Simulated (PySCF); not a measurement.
```xyz
4
charge 0, multiplicity 1
C    -0.3818    0.1992   -0.3659
Si   -0.0856   -1.3787   -0.7437
Na    1.1619   -0.0387    1.4222
H    -0.7278    1.2241   -0.3102
```

Describe the molecule in this file.

It has 4 atoms: 1 carbon, 1 hydrogen, 1 sodium and 1 silicon (CHNaSi). The point group is Cs. All atoms lie on one plane. Coordination, clear cases only: 1 C T-shaped.

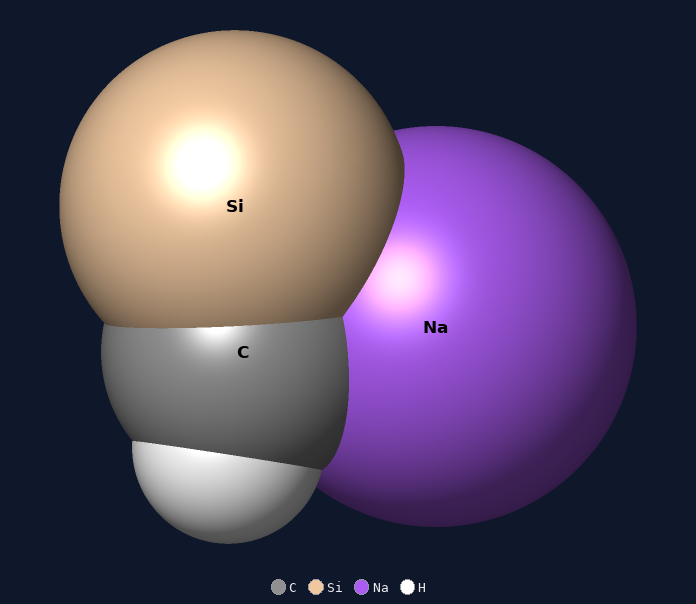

Source: calculation with PySCF.

The r2SCAN-D4/def2-TZVPP run behind this (4 atoms in its input) needed 13 s (wall time) on 2 threads of Arm Neoverse V1. The host was shared with other jobs, which can slow a run.
